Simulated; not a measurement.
# 1T-BiSBr monolayer: how its atoms lie

1T-BiSBr monolayer; a = 4.049 Å in the plane. This is the relaxed structure, by PBE with D3(BJ) dispersion.

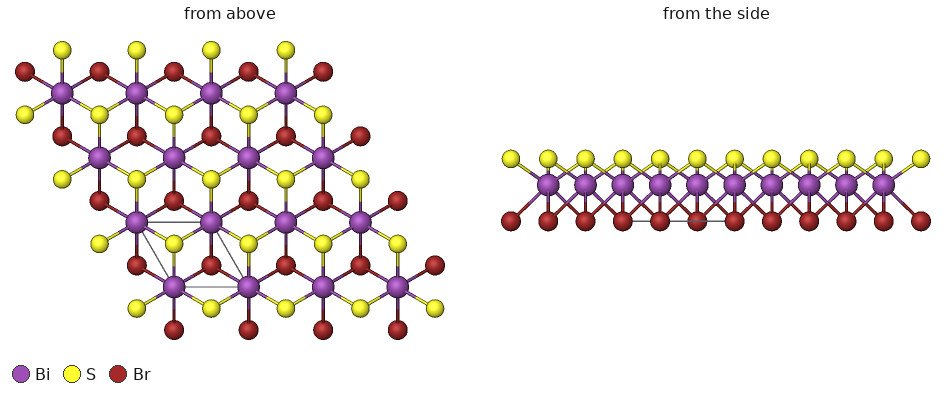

From bottom to top the planes hold Br, Bi, S, and the layer measures 3.39 Å from the lowest to the highest nuclei. Each Bi has three S and three Br neighbours, three at 2.73 Å and three at 3.06 Å, at the corners of a distorted octahedron. Seen from above, the upper and lower neighbours of Bi show at different places, turned by about 60°, which tells the octahedron from a prism.

Cost of the run (cell relaxation, PBE-D3(BJ), BiSBr, 3 atoms, k-mesh 12×12×1, cutoff 420 eV): 78 s of wall time on 2 threads of Arm Neoverse V1, shared host.
